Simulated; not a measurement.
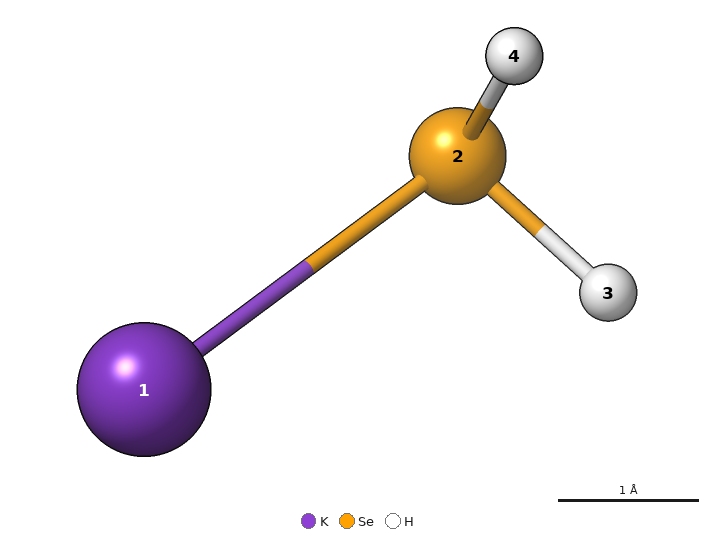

Source: calculation with the program.

The view is orthographic, and the bar gives the scale. The species has charge +1 and is a spin singlet. Geometry: a pair of rigid molecules at a changed separation.

Write Cartesian coordinates in Å in the frame of the picture: x to the right, y up, z towards the viewer, origin at the mean of the atomic positions.

```xyz
4
H2KSe
K   -2.06  -1.19   0.60
Se   0.19   0.48  -0.66
H    1.27  -0.50  -0.50
H    0.60   1.20   0.55
```

Timing: the PBE-D4/def2-TZVPPD run behind this (4 atoms in its input) took 1.6 s of wall time on 2 threads of Arm Neoverse V1. The host was shared, so the time is rough. The program was a development build.
